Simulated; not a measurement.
**B2GaH3O (SMILES BB[O][Ga]): density, localisation and related maps**

Input

```
basis:
  gaussian:
    orbitals: def2-TZVPD
crystal:
  periodic: [false, false, false]
  atoms:
    - {symbol: B, position_ang: [-0.863861, 0.773186, 0.641058]}
    - {symbol: B, position_ang: [0.124826, 0.827959, -0.725470]}
    - {symbol: Ga, position_ang: [3.082335, 1.993965, -0.847462]}
    - {symbol: O, position_ang: [1.377362, 1.328630, -0.746267]}
    - {symbol: H, position_ang: [-1.637653, 1.664950, 0.915271]}
    - {symbol: H, position_ang: [-0.889724, -0.184861, 1.383137]}
    - {symbol: H, position_ang: [-0.337562, 0.376630, -1.772636]}
hamiltonian:
  xc: {name: PBE0}
output: {forces: true, orbitals: {seedname: orbitals}}
```

Launched as:

```sh
dft run input.yaml --threads 2 --pin off --max-ram 4350MiB --events-out events.jsonl --progress --plain --runs-dir runs
```

Geometry: B3LYP-D3(BJ)/def2-SVP.

Theory: isolated molecule in a Gaussian basis; Kohn-Sham density functional theory, functional PBE0.

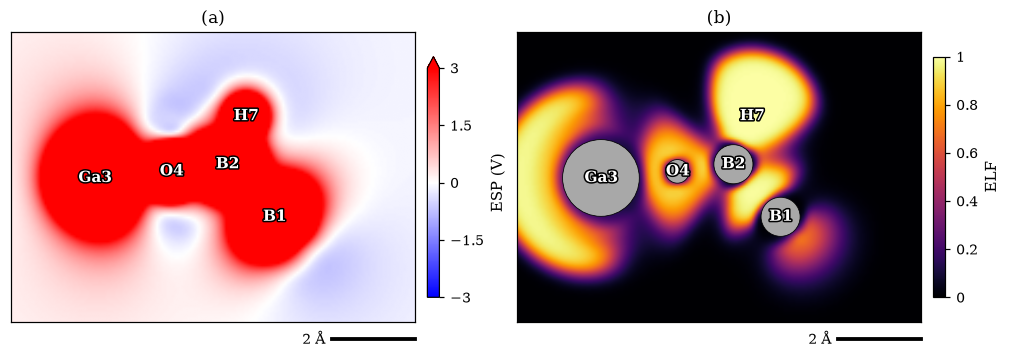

Figure 1. (a) molecular electrostatic potential; (b) ELF on the plane of atoms B1, B2 and H7. Grey discs cover the atomic cores in the ELF map.

### Describe what can be read from this map.

The section cuts through B, Ga, O and H sites.
B–O (1.35 Å): the ELF peaks at about 0.90 between the atoms, as expected for a short, strongly polar bond.
B–B (1.69 Å): the ELF peaks at about 1 between the atoms: a covalent bond.
Ga–O (1.83 Å): the ELF peaks at about 0.85 in the valence shell of O, 0.5 Å from its nucleus, and is about 0.15 at the midpoint.
B–H (1.23 Å): the ELF climbs to about 1 towards the hydrogen, as it does in any bond to H; a covalent bond by its length.
The ELF also peaks beside O4, away from the bonds: lone-pair regions.
In this plane, outside the dense part of the molecule, the potential is most negative (−0.7 V) near O4.

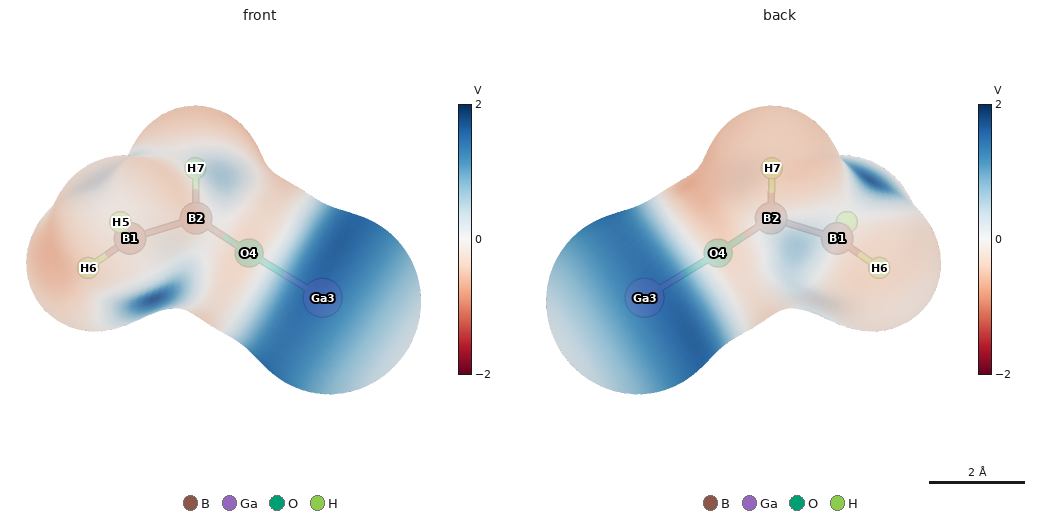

Figure 2. The molecular electrostatic potential painted on the density surface at 0.002 e/bohr³, seen from the front and from behind; the colour scale runs from red (negative) to blue (positive).

### Describe the electrostatic potential map.

The most negative region (about −0.7 V) lies over H7, the most positive (about +1.7 V) over B1 and Ga3.

### How polar is the molecule by this calculation?

Its dipole moment is 2.18 D.

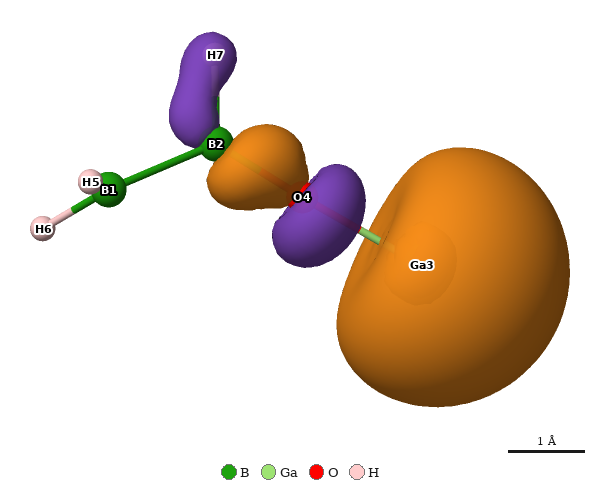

Figure 3. The HOMO−1 at ±0.1 Å⁻³ᐟ² (orange and purple are the two phases), seen at a tilt.

### What is the character of this orbital?

By Hirshfeld shares it lies mainly on Ga3 (about 85 %) and O4 (about 10 %). Its energy is −7.86 eV.

Cost: the run behind this (7 atoms in its input) took 4.2 s of wall time on 2 threads of Intel Xeon Platinum 8375C (Ice Lake). The host was shared, so the time is rough. The program was a development build.
